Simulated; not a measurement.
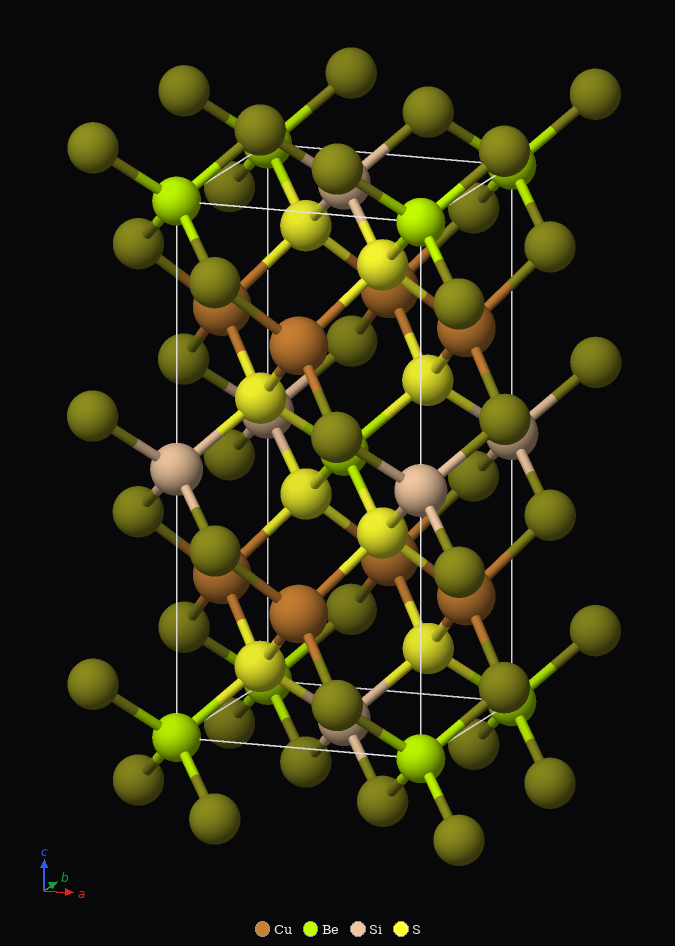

A ball-and-stick picture of a crystal structure, seen slightly off an axis. The parallelepiped is the conventional unit cell. Bonds that leave the box are completed with the atoms at their other ends, in fainter colours.

BeCu₂SiS₄, space group I-42m (No. 121), a = 5.006 Å, b = 5.006 Å, c = 10.597 Å, α = 90.00°, β = 90.00°, γ = 90.00°. The structure was taken from a structure type filled with these elements by a generator (whether the compound takes this form wasn't checked). Earlier steps of the study may have refined or changed the cell and positions. A calculation with the program used it as input.

This one geometry was computed with an electronic-structure code (DFT, plane waves, PAW) at four levels of theory: PBE, r2SCAN, PBE0 and HSE06. It was relaxed beforehand with r2SCAN.

**Which level gives the highest pressure at this volume, and what does that say about its equilibrium volume?**

Highest: PBE (2.0 GPa), which points to the largest equilibrium volume. Lowest, with the smallest volume: r2SCAN (0.0 GPa). Levels within 0.5 GPa of each other can't be told apart.

**How does the band gap change with the level of theory?**

PBE: a gap of 1.56 eV, indirect; r2SCAN: a gap of 1.86 eV, indirect; HSE06: a gap of 2.71 eV, indirect; PBE0: a gap of 3.42 eV, indirect.

**Collect the results in a table.**

| level | cutoff (eV) | k-mesh of the run's cell | gap (eV) | pressure (GPa) |
| --- | --- | --- | --- | --- |
| PBE | 420 | 8×8×8 | 1.56 | 2.0 |
| r2SCAN | 500 | 8×8×8 | 1.86 | 0.0 |
| PBE0 | 420 | 4×4×4 | 3.42 | 0.8 |
| HSE06 | 420 | 4×4×4 | 2.71 | 0.9 |

Gaps are taken on the k-mesh, the band path or extra points of each run.

Wall time of the runs with 8 atoms in the input: PBE band structure, 18 s on 2 threads; r2SCAN single point, 26 s on 2 threads; HSE06 single point, 2.1 min on one NVIDIA H100 GPU, with 2 threads; PBE0 single point, 2.1 min on one NVIDIA H100 GPU, with 2 threads. They ran on 2 threads of AMD EPYC 7R13 (Zen 3), plus one NVIDIA H100 GPU for 2 of the runs. This isn't a like-for-like benchmark. The hosts were shared, and the program was a development build.
